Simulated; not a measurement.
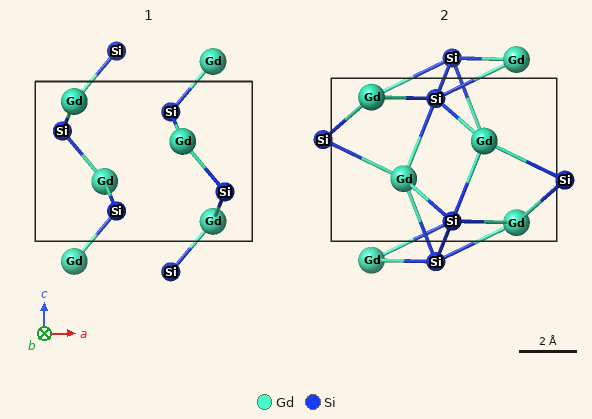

Two geometries of solid GdSi (built on the FeB type) (coarse preliminary run), drawn at one scale. One is the start of a relaxation, the other its converged end. The picture is a ball-and-stick view of the cell of the calculation, seen along the b axis.

Level of theory: DFT PBE+U, scalar-relativistic, plane waves, PAW. (plane-wave cutoff 420 eV; k-point mesh 4 × 6 × 4; occupations gaussian; smearing width 0.05 eV; U Gd 6.0 eV; collinear spin; cell relaxed at fixed volume; force threshold 0.04 eV/Å; at most 40 steps)

Which of the two is the end point?

Structure 2 is the relaxed one. The largest moves relative to the cell, 1.34 Å, are those of Si atoms. By element the largest moves are Si 1.34 Å, Gd 0.06 Å. The drawn cell changes at constant volume: a 7.674 → 7.981 Å (+4.0 %), b 4.114 → 3.880 Å (−5.7 %), c 5.660 → 5.772 Å (+2.0 %). Some distances before and after: Si–Si 3.541 → 2.481 Å, Gd–Si 4.004 → 2.991 Å, Gd–Si 2.328 → 3.170 Å, Gd–Si 3.963 → 3.151 Å. New bonds form: Gd–Si (3.96 → 3.15 Å), Gd–Si (4.00 → 2.99 Å), Si–Si (3.54 → 2.48 Å). Bond angles that change, for instance: Si–Gd–Si 122.5° → 80.8°, Gd–Si–Gd 122.5° → 80.8°, Gd–Si–Gd 103.1° → 72.8°. The space group stays Pnma (No. 62). The energy falls by 18.841 eV per cell of the calculation in 9 accepted moves (10 points after the start). Largest force component: 5.8 eV/Å at the start, 0.014 eV/Å at the end. Pressure: 34.95 GPa at the start and 0.31 GPa at the end. The SCF was repeated once at an unchanged geometry on a basis and grid sized afresh for the cell, which shifted the energy by 1.3 meV per cell of the calculation at most.

The PBE+U fixed-volume relaxation behind this (8 atoms in its input) took 3.9 min of wall time on 4 threads of Arm Neoverse V2, with a peak memory of 1.3 GiB. Launch command: `dft run input.yaml --threads 4 --pin off --max-ram 8192MiB --backend cpu --events-out ev --progress --plain --runs-dir out`. The host was shared, so the time is rough. The program was a development build.
